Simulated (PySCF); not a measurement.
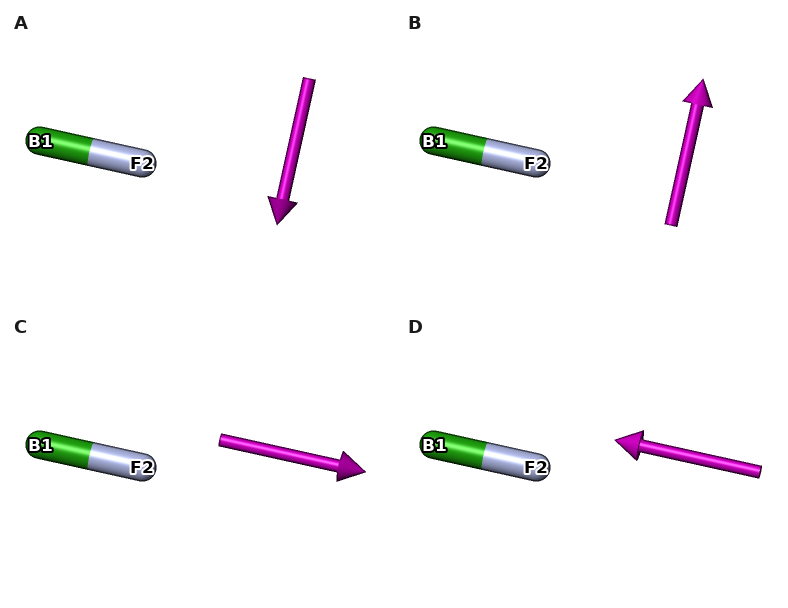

The same molecule four times, each with an arrow. Computed geometry: PBE0-D3(BJ)/def2-SVP optimisation. No frequency run is at hand to confirm it as a minimum. Properties computed with B3LYP/pcJ-1, gas phase (PySCF 2.14.0).

Question: Which arrow points along the dipole moment, from the negative to the positive end?

Answer: C. The dipole moment is 0.99 D; it points from the side of B1 to the side of F2 (the outermost atoms at the two ends).

The B3LYP/pcJ-1 indirect spin-spin coupling run behind this (2 atoms in its input) took 0.4 s of wall time on one thread (processor not recorded).
